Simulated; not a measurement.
# Monolayer of ZrS2, 3 atoms, biaxial strain -2.0 %

Wanted: energy and frontier levels of the defect-free cell (PBEsol, HSE06 and r²SCAN).

Method: density functional theory, PAW datasets, plane waves.

## (1) The starting cell

3 atoms (1 Zr, 2 S); a = 3.560 Å, b = 3.560 Å, c = 18.000 Å, α = 90.00°, β = 90.00°, γ = 120.00°.

The runs, in order: (2) PBEsol relaxation at a 9×9×1 mesh, on 1 × NVIDIA GB300 Max-Q with 8 threads of Arm Neoverse-V2; (3) HSE06 single point at a 6×6×1 mesh, on 1 × NVIDIA GB300 Max-Q with 8 threads of Arm Neoverse-V2; (4) r²SCAN single point at a 6×6×1 mesh, on 1 × NVIDIA GB300 Max-Q with 8 threads of Arm Neoverse-V2.

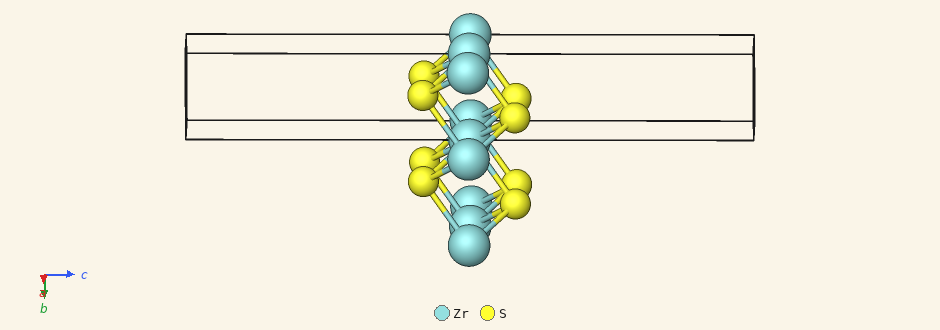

Start, viewed from the side, with c running across the picture; zirconium light teal, sulfur yellow. 2×2×1 cells are drawn. Atoms on faces are repeated.

## (2) PBEsol relaxation in the fixed cell

The input, in.yaml:

```yaml
crystal:
  lattice:
    - [3.560099, 0.000000, 0.000000]
    - [-1.780049, 3.083136, 0.000000]
    - [0.000000, 0.000000, 18.000000]
  atoms:
    - { symbol: Zr, position: [0.000000, 0.000000, 0.500000] }
    - { symbol: S, position: [0.333333, 0.666667, 0.580453] }
    - { symbol: S, position: [0.666667, 0.333333, 0.419547] }
kpoints:
  mp_grid: { grid: [9, 9, 1] }
hamiltonian:
  xc: pbesol
scf:
  occupations: { method: fermi_dirac, width: 0.01 }
relax:
  f_tol: 0.03
  max_steps: 80
  escape_saddle: false
  adjacent_minimum: "off"
output:
  forces: true
  eigenvalues: true
  populations: true
```

Launch:

```console
$ dft run in.yaml --threads 8 --pin off --max-ram 118750MiB --runs-dir r --events-out ev --progress --plain --backend cuda --devices 0,
```

Only the run's report was kept, not its log:

```tsv
item	value
plane waves	3811
k points	12
bands	16
electrons	24
SCF iterations of the last step	2
free energy (eV)	-5903.0846
E at zero smearing (eV)	-5903.0846
Fermi energy (eV)	-1.283
largest force (eV/Å)	0.016 on atom 2
```

Run time: 2.6 s. Hardware: 1 × NVIDIA GB300 Max-Q with 8 threads of Arm Neoverse-V2, shared host; peak host memory 1.4 GiB.

Step by step:

```tsv
accepted step	energy change (eV)	largest force component (eV/Å)	SCF cycles
1	0.000	0.422	6
2	-0.004	0.354	5
3	-0.014	0.016	5
4	-0.014	0.016	2
```

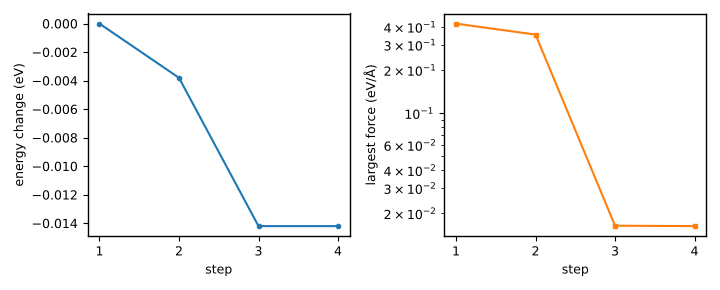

Energy and largest force component along the relaxation.

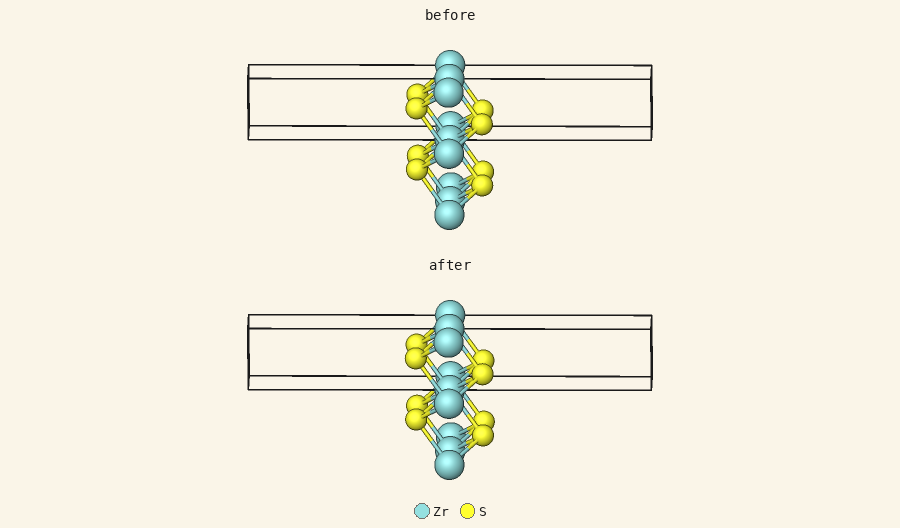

The cell before and after the relaxation. 2×2×1 cells are drawn.

Spacing of the frontier levels at a 9×9×1 mesh: 0.81 eV (-1.680 to -0.875 eV).

The top filled level lies 6.22 eV and the lowest empty level 5.42 eV below the vacuum level.

## (3) HSE06 on the final geometry

The input, in.yaml:

```yaml
crystal:
  lattice:
    - [3.560099, 0.000000, 0.000000]
    - [-1.780049, 3.083136, 0.000000]
    - [0.000000, 0.000000, 18.000000]
  atoms:
    - { symbol: Zr, position: [0.000000, 0.000000, 0.500000] }
    - { symbol: S, position: [0.333333, 0.666667, 0.582265] }
    - { symbol: S, position: [0.666667, 0.333333, 0.417735] }
kpoints:
  mp_grid: { grid: [6, 6, 1] }
hamiltonian:
  xc: hse06
scf:
  occupations: { method: fermi_dirac, width: 0.01 }
output:
  forces: true
  eigenvalues: true
  populations: true
  eigenstates: { kpoints: [[0, 0, 0]], e_range: [-4.0, 4.0], localisation: true }
```

Launch:

```console
$ dft run in.yaml --threads 8 --pin off --max-ram 118750MiB --runs-dir r --events-out ev --progress --plain --backend cuda --devices 0,
```

From the report of the run (the log itself wasn't saved):

```tsv
item	value
plane waves	3811
k points	7
bands	16
electrons	24
SCF iterations	16
outer exchange loops	2
free energy (eV)	-5996.2199
E at zero smearing (eV)	-5996.2199
Fermi energy (eV)	-1.441
largest force (eV/Å)	0.067 on atom 2
```

Run time: 4.5 s. Hardware: 1 × NVIDIA GB300 Max-Q with 8 threads of Arm Neoverse-V2, shared host; peak host memory 2.1 GiB.

At a 6×6×1 mesh the filled levels end at -2.249 eV and the empty ones begin at -0.630 eV, a spacing of 1.62 eV.

Forces by HSE06 reach 0.07 eV/Å at most on these atoms (on S2).

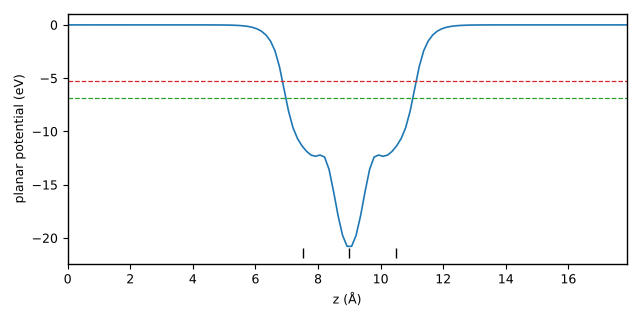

Planar mean of the electrostatic potential energy along c, from the vacuum level; ticks mark the atoms, dashed lines the top filled and lowest empty levels.

The top filled level lies 6.85 eV and the lowest empty level 5.23 eV below the vacuum level.

## (4) r²SCAN on the same atoms

in.yaml: that of step 3 with these lines changed.

```diff
@@ -12,3 +12,3 @@
 hamiltonian:
-  xc: hse06
+  xc: r2scan
 scf:
```

Launch:

```console
$ dft run in.yaml --threads 8 --pin off --max-ram 118750MiB --runs-dir r --events-out ev --progress --plain --backend cuda --devices 0,
```

Only the run's report was kept, not its log:

```tsv
item	value
plane waves	5081
k points	7
bands	16
electrons	24
SCF iterations	7
free energy (eV)	-6011.8806
E at zero smearing (eV)	-6011.8806
Fermi energy (eV)	-1.369
largest force (eV/Å)	0.178 on atom 2
```

Wall time 2.5 s (1 × NVIDIA GB300 Max-Q with 8 threads of Arm Neoverse-V2, shared host); peak host memory 1.8 GiB.

Top filled level -1.947 eV, lowest empty level -0.787 eV: 1.16 eV apart at a 6×6×1 mesh.

On these atoms r²SCAN leaves forces up to 0.18 eV/Å (on S2), as they were relaxed at another level of theory (and may have been on other k points).

The top filled level lies 6.54 eV and the lowest empty level 5.38 eV below the vacuum level.

## (5) Summary of results

| level | time | k points | top filled to lowest empty (eV) | top filled below vacuum (eV) | energy (eV/atom) |
| --- | --- | --- | --- | --- | --- |
| PBEsol, relaxation | 2.6 s (GPU) | 9×9×1 | 0.81 | 6.22 | -1967.6949 |
| HSE06 | 4.5 s (GPU) | 6×6×1 | 1.62 | 6.85 | -1998.7400 |
| r²SCAN | 2.5 s (GPU) | 6×6×1 | 1.16 | 6.54 | -2003.9602 |

```
     quantity                             value
   relaxation  4 recorded steps, 0.01 eV gained
largest shift      0.03 Å (S2 and others alike)
```

**What this shows.** The relaxation lowers the energy by 0.01 eV; the largest shift is 0.03 Å (S2 and others alike). At the same k points, r²SCAN gives a spacing 0.46 eV smaller than the 1.62 eV of HSE06. Rows on different k points differ by sampling as well as by level. The HSE06 single point took about 1.8 times as long as the r²SCAN one on the same kind of device.
